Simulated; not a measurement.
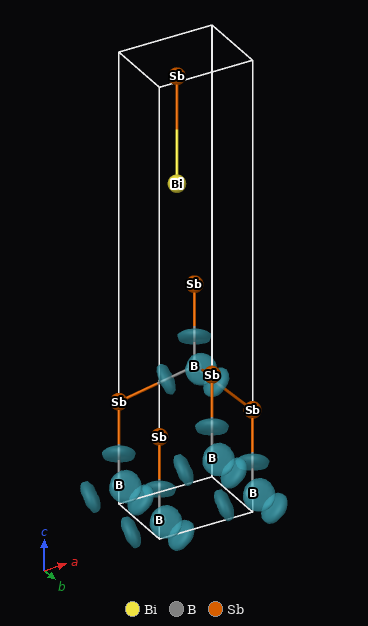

The picture shows: BiB$_{2}$Sb$_{3}$. Isosurface of the electron localisation function at 0.8 (cyan), seen at an oblique angle. Core shells and regions of very low density are left out. Sticks mark near contacts.

Space group P3m1; a cell that goes back to a database of computed crystals (as listed there, or changed since), not necessarily the ambient phase; started from the MnCd2Te3-156 prototype, which need not be the ambient phase.

Theory: DFT, r2SCAN+rVV10, plane waves, PAW.

Core electrons are frozen (PAW), and the valence fields are smoothed inside the atomic spheres.

Describe the localisation domains.

Answer. The surface consists of eight lobes of the valence shell of B pointing towards Sb (polar bonds), counted in one cell of 6 atoms. Regions shared between cells count once. Profiles from the grid: B–Sb (2.23 Å): the ELF peaks at about 0.85 in the valence shell of B, 0.8 Å from its nucleus, and is about 0.65 at the midpoint. Bi–Sb (2.94 Å): the ELF peaks at about 0.70 between the atoms.

Cost: the r2SCAN+rVV10 relaxation behind this (6 atoms in its input) took 2.5 min on 2 threads of Intel Xeon Platinum 8375C (Ice Lake), with a peak memory of 0.97 GiB. The host was shared, and the program was a development build.
